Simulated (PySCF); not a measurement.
**Run report: C₃H₉FOSi₂, NMR shielding calculation**

System: C₃H₉FOSi₂.
Method: GIAO PBE0/pcSseg-1 NMR shielding, non-relativistic, IEF-PCM water (PySCF 2.14.0).

The geometry comes from this level: GFN2-xTB. Figures and captions count atoms from 1; the log counts them from 0 in places.

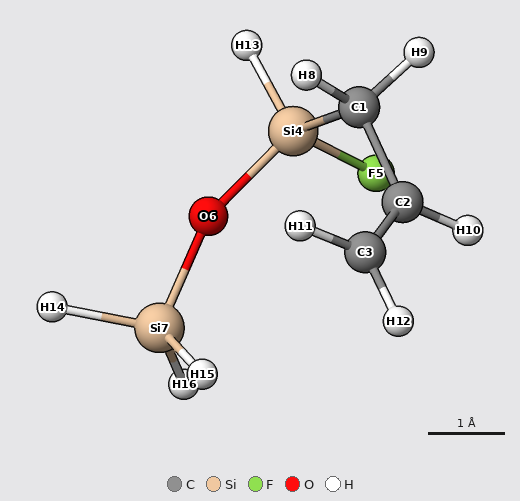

Fig. 1: The structure as given in the input (ball-and-stick view, seen at a tilt; atoms are numbered from 1 in the order of the input).

Input
```
{"job": {"kind": "nmr", "xc": "PBE0", "basis": "pcSseg-1", "solvent": "water", "pop": false}, "charge": 0, "multiplicity": 1}
C      1.203909    -0.287640     1.165934
C      1.356585     0.978089     0.389875
C      1.798574     1.044978    -0.852967
Si    -0.630160    -0.761535     1.335378
F     -1.369374     0.430345     2.130171
O     -1.335477    -0.879157    -0.100979
Si    -2.016364    -0.405306    -1.502521
H      1.752556    -1.091378     0.675084
H      1.628669    -0.158472     2.162480
H      1.047296     1.877253     0.906710
H      2.109164     0.164049    -1.391434
H      1.876774     1.979651    -1.381696
H     -0.929172    -1.979035     2.061115
H     -2.270986    -1.669847    -2.188002
H     -1.054086     0.439076    -2.205934
H     -3.242340     0.317482    -1.174625
```

The first line tells a small driver script what to run in PySCF; the rest is the geometry in Å.

Run on 1 CPU thread, shared host.

Launched with:
```bash
OMP_NUM_THREADS=1 python <driver script> task.json out
```

What the program printed
```
coarse grid: 14264 points
cycle   1  E = -873.0900546676  dE =  6.627e-01  |g| = 9.161e-01  |ddm| = 3.593e+00
cycle   2  E = -872.9217654296  dE =  1.683e-01  |g| = 1.345e+00  |ddm| = 1.537e+00
cycle   3  E = -873.2342485278  dE = -3.125e-01  |g| = 1.182e-01  |ddm| = 1.003e+00
cycle   4  E = -873.2368123396  dE = -2.564e-03  |g| = 4.429e-02  |ddm| = 1.138e-01
cycle   5  E = -873.2371488690  dE = -3.365e-04  |g| = 1.180e-02  |ddm| = 3.196e-02
cycle   6  E = -873.2371697412  dE = -2.087e-05  |g| = 2.723e-03  |ddm| = 9.029e-03
cycle   7  E = -873.2371712033  dE = -1.462e-06  |g| = 4.101e-04  |ddm| = 2.411e-03
final grid: 128640 points
cycle   8  E = -873.2937110508  dE = -2.454e-05  |g| = 8.849e-03  |ddm| = 1.908e-02
cycle   9  E = -873.2936976386  dE =  1.341e-05  |g| = 1.235e-02  |ddm| = 1.419e-02
cycle  10  E = -873.2937268702  dE = -2.923e-05  |g| = 1.245e-03  |ddm| = 8.306e-03
cycle  11  E = -873.2937271886  dE = -3.185e-07  |g| = 1.422e-04  |ddm| = 9.428e-04
cycle  12  E = -873.2937271926  dE = -3.912e-09  |g| = 4.996e-05  |ddm| = 1.386e-04
cycle  13  E = -873.2937271929  dE = -3.274e-10  |g| = 2.286e-05  |ddm| = 4.523e-05
```

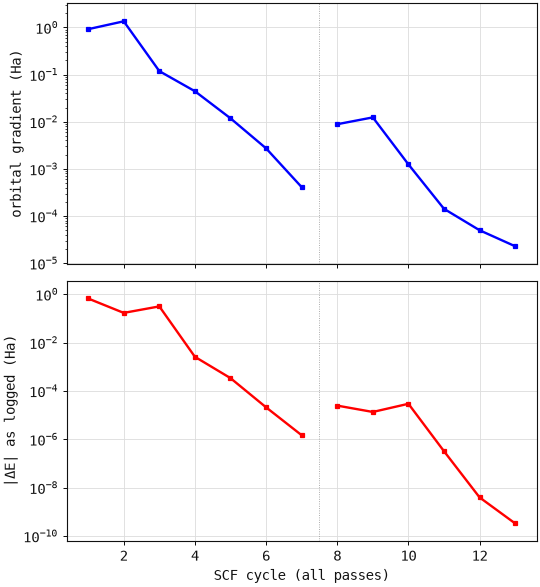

Fig. 2: Convergence of the self-consistent field: orbital gradient and size of the energy change against the SCF cycle. The dotted line marks the change from a coarse to the final integration grid. The first 7 cycles use a coarse grid, the final grid takes over at cycle 8, and the field converges after 13 cycles in all.

```
converged SCF energy = -873.2937271929

GIAO shielding tensors (ppm)
atom      isotropic    diamagn.    paramagn.     s11        s22        s33       span
  0 C      157.527     256.619     -99.093    140.107    156.234    176.239     36.131
  1 C       45.774     259.077    -213.303    -76.495     47.166    166.652    243.147
  2 C       63.098     256.275    -193.177    -50.806     81.603    158.495    209.301
  3 Si     373.221     879.513    -506.292    342.063    371.172    406.427     64.364
  4 F      337.854     471.788    -133.934    270.641    351.574    391.348    120.708
  5 O      286.102     399.698    -113.596    234.126    277.899    346.280    112.153
  6 Si     386.644     880.115    -493.471    345.728    360.012    454.193    108.464
  7 H       29.690      32.841      -3.151     26.921     28.400     33.750      6.828
  8 H       29.694      29.874      -0.180     26.479     27.336     35.265      8.786
  9 H       25.290      33.035      -7.744     23.012     24.688     28.171      5.159
 10 H       26.040      32.975      -6.935     22.227     26.048     29.845      7.617
 11 H       26.216      30.811      -4.595     22.986     25.742     29.921      6.935
 12 H       26.800      28.723      -1.923     23.334     24.070     32.996      9.662
 13 H       26.569      29.024      -2.455     23.124     24.738     31.845      8.720
 14 H       26.353      31.533      -5.180     21.842     27.112     30.106      8.264
 15 H       26.495      29.230      -2.735     22.989     24.897     31.598      8.609
```

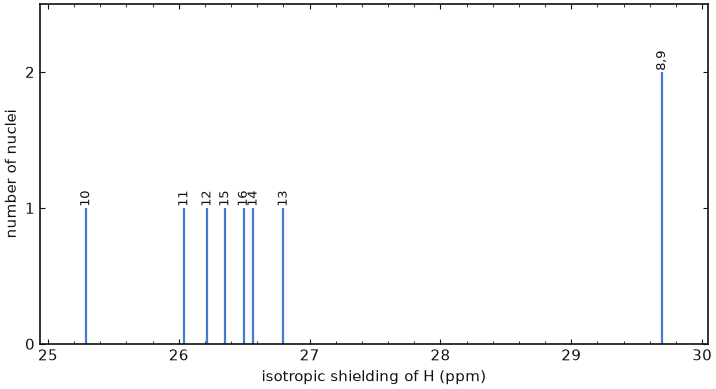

Fig. 3: Isotropic shieldings of the hydrogen nuclei in this fixed geometry, labelled by atom number; shielding grows to the right, so chemical shift grows to the left. The least shielded is H10 (25.3 ppm), the most shielded H9 (29.7 ppm).

Summary

- outcome: converged
- total energy: −873.293727 hartree
- HOMO: −7.19 eV
- LUMO: 0.20 eV
- dipole moment: 1.75 D
- isotropic shielding, C: 45.8 to 157.5 ppm
- isotropic shielding, Si: 373.2 to 386.6 ppm
- isotropic shielding, F: 337.9 ppm
- isotropic shielding, O: 286.1 ppm
- isotropic shielding, H: 25.3 to 29.7 ppm
- wall time: 18 s
- peak memory: 0.91 GiB

Hardware used: one thread of Arm Neoverse V2. The machine was shared with other jobs.
